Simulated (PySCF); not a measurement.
**C7H13P: density, localisation and related maps**

Input

```
{"job": {"kind": "nmr", "xc": "PBE0", "basis": "pcSseg-1"}, "charge": 0, "multiplicity": 1}
C      2.796095    -0.206546     0.016489
P      1.112421    -0.094184    -0.186801
C      0.405056     1.399884     0.602442
C     -1.094829     1.368876     0.274051
C     -1.386933     0.078183    -0.509105
C     -1.285802    -1.151035     0.409498
C      0.195201    -1.373576     0.750365
C     -0.245657    -0.061617    -1.503410
H      3.177254    -1.155927    -0.354058
H      3.305317     0.633322    -0.452035
H      0.899828     2.293157     0.215857
H      0.614874     1.348321     1.673113
H     -1.365001     2.227371    -0.344245
H     -1.701865     1.410975     1.179337
H     -2.374057     0.127639    -0.976393
H     -1.687939    -2.019788    -0.115674
H     -1.884631    -1.004974     1.309552
H      0.419371    -1.242727     1.811315
H      0.546025    -2.366924     0.463264
H     -0.294520    -0.982885    -2.084428
H     -0.159130     0.789396    -2.179606
```

Launched as:

```sh
OMP_NUM_THREADS=1 python probes_run.py task.json out
```

Geometry: GFN2-xTB.

Method: PBE0/pcSseg-1, SCF density, gas phase, non-relativistic in PySCF 2.14.0.

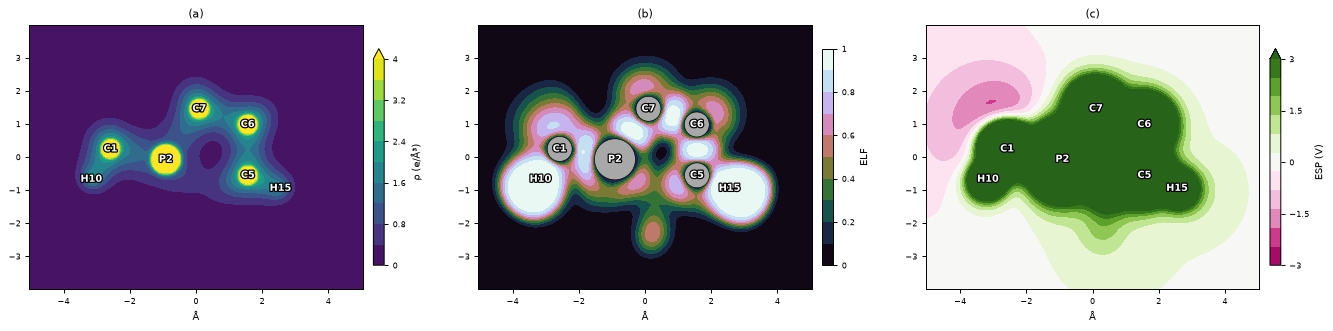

Figure 1. (a) total electron density; (b) ELF; (c) molecular electrostatic potential on the plane of atoms P2, C7 and C6. Grey discs cover the atomic cores in the ELF map.

Question: Interpret the plot.

Answer: Atoms in the plane: C, P and H.
C–C (1.54 Å): ρ at the midpoint is about 1.6 e/Å³; the ELF peaks at about 0.95 between the atoms, as expected for a shared electron pair.
C–P (1.70 Å): the density is about 1.3 e/Å³ at the midpoint; the ELF peaks at about 0.90 between the atoms (localised, covalent bonding).
C–H (1.09 Å): ρ is about 1.9 e/Å³ halfway; the ELF climbs to about 1 towards the hydrogen, as it does in any bond to H; an ordinary covalent bond to hydrogen.
C–P (1.83 Å): the density is about 1.2 e/Å³ at the midpoint; the ELF peaks at about 0.95 between the atoms, as expected for localised, covalent bonding.
In this plane, outside the dense part of the molecule, the potential is most negative (−1.9 V) near C1.

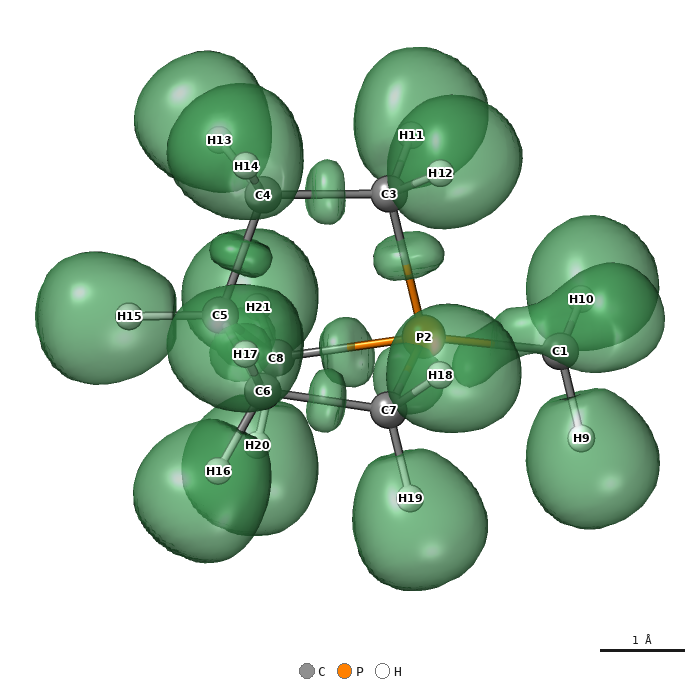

Figure 2. Isosurface of the ELF at 0.85 (green), seen at a tilt. Core shells and regions of very low density are left out.

Question: Where are the electrons localised?

Answer: At this value the surface marks out five regions between bonded C–C atoms (shared pairs), three regions between bonded C–P atoms (shared pairs), 13 regions around hydrogen nuclei and one region on C in which the atom's valence shell and bonds are merged. Profiles from the grid: C–C (1.52 Å): the ELF peaks at about 0.95 between the atoms, as expected for localised, covalent bonding.

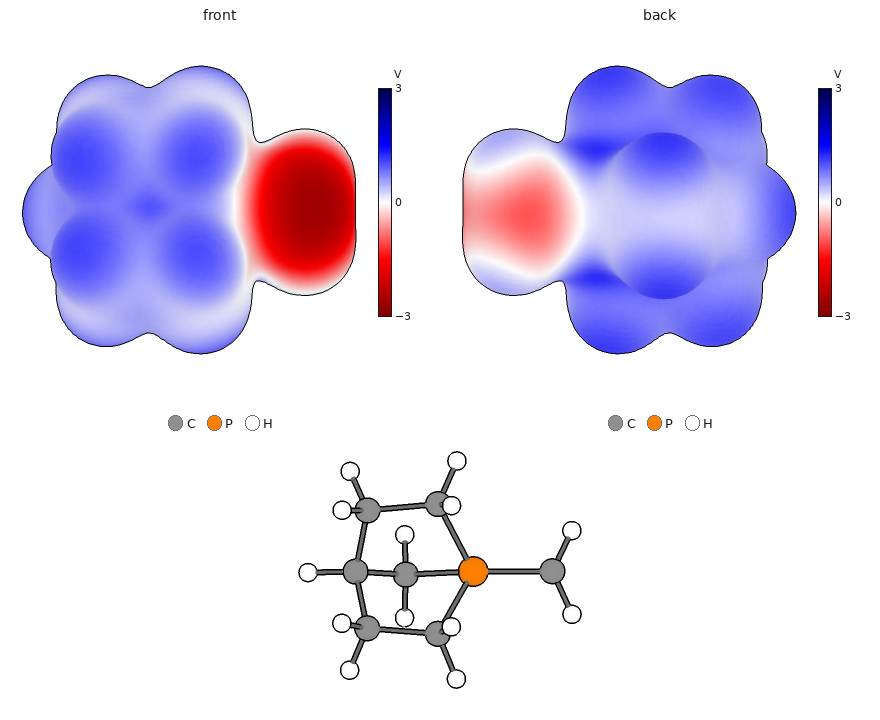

Figure 3. The molecular electrostatic potential painted on the density surface at 0.004 e/bohr³, seen from the front and from behind; red is negative and blue positive. The bare structure is drawn below in the same view.

Question: Where is the surface potential most negative and most positive?

Answer: The most negative region (about −2.6 V) lies over C1, the most positive (about +1.2 V) over the H and P atoms.

Question: How polar is the molecule by this calculation?

Answer: Its dipole moment is 3.33 D.

Cost: the PBE0/pcSseg-1 NMR shielding run behind this (21 atoms in its input) needed 79 s of wall time on one thread of Arm Neoverse N1, with a peak memory of 0.86 GiB. The host was shared, so the time is rough.
